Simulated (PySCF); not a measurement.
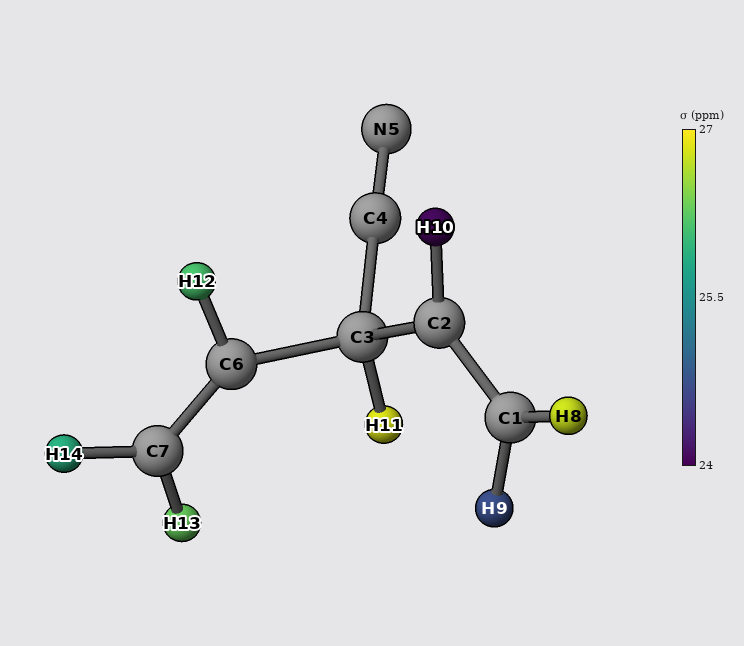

Atoms are coloured by their isotropic NMR shieldings (H only, the others grey). Geometry: a distorted geometry made from a computed GFN2-xTB structure, not a minimum. Level of theory: GIAO PBE0/pcSseg-1 NMR shielding, non-relativistic, gas phase (PySCF 2.14.0).

Q: Which H atom is the most shielded (lowest chemical shift)?

A: H11 (26.83 ppm).

Q: Which H atom is the least shielded (highest chemical shift)?

A: H10 (24.07 ppm).

Q: How wide is the range of H shifts?

A: 2.76 ppm.

Give the isotropic NMR shieldings of the H atoms atom by atom.

```tsv
atom	σ (ppm)
H8	26.76
H9	24.73
H10	24.07
H11	26.83
H12	26.14
H13	26.30
H14	25.89
```

Run time: the PBE0/pcSseg-1 NMR shielding run behind this (14 atoms in its input) took 16 s of wall time on one thread of Arm Neoverse V1, with a peak memory of 0.72 GiB. The host was shared with other jobs, which can slow a run.
